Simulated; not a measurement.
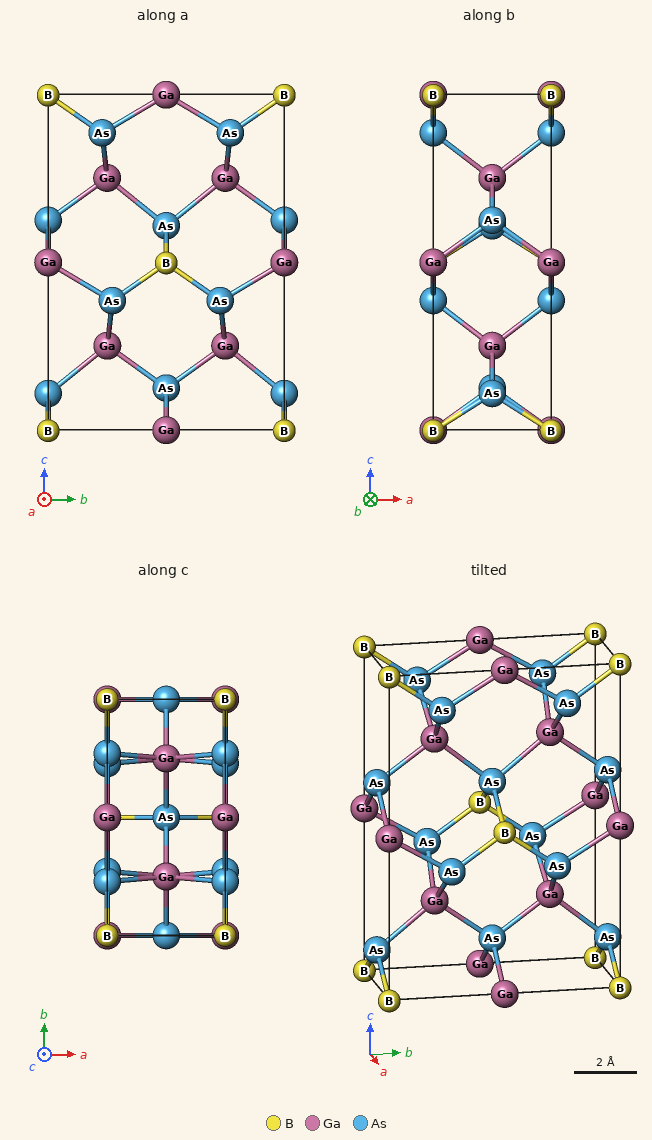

Shown here is a ball-and-stick view of the crystal, taken along the a axis, along the b axis, along the c axis and slightly off an axis. Thin lines show the conventional unit cell, with boundary atoms drawn in all their periodic places.

Lattice parameters: a = 3.8537 Å, b = 7.7151 Å, c = 10.9620 Å, α = 90.000°, β = 90.000°, γ = 90.000°.

Give the structure in the form of a CIF in P1 with every atom of the cell, with free fractional coordinates to two decimals.

Answer.
```cif
data_structure
_symmetry_space_group_name_H-M 'P 1'
_symmetry_Int_Tables_number 1
_cell_length_a 3.8537
_cell_length_b 7.7151
_cell_length_c 10.9620
_cell_angle_alpha 90.000
_cell_angle_beta 90.000
_cell_angle_gamma 90.000
_cell_volume 325.92
loop_
_atom_site_label
_atom_site_type_symbol
_atom_site_fract_x
_atom_site_fract_y
_atom_site_fract_z
_atom_site_occupancy
B1 B 0.00 0.50 0.50 1
Ga1 Ga 0.50 0.25 0.75 1
Ga2 Ga 0.50 0.75 0.75 1
Ga3 Ga 0.00 0.50 0.00 1
As1 As 0.50 0.50 0.61 1
As2 As 0.00 0.23 0.89 1
As3 As 0.00 0.77 0.89 1
As4 As 0.50 0.50 0.12 1
B2 B 0.00 0.00 0.00 1
Ga4 Ga 0.50 0.75 0.25 1
Ga5 Ga 0.50 0.25 0.25 1
Ga6 Ga 0.00 0.00 0.50 1
As5 As 0.50 0.00 0.11 1
As6 As 0.00 0.73 0.39 1
As7 As 0.00 0.27 0.39 1
As8 As 0.50 0.00 0.62 1
```

The cell started as a structure type filled with these elements by a generator (whether the compound takes this form wasn't checked). Earlier steps of the study may have refined or changed the cell and positions. The program was used for an electronic-structure calculation on it.
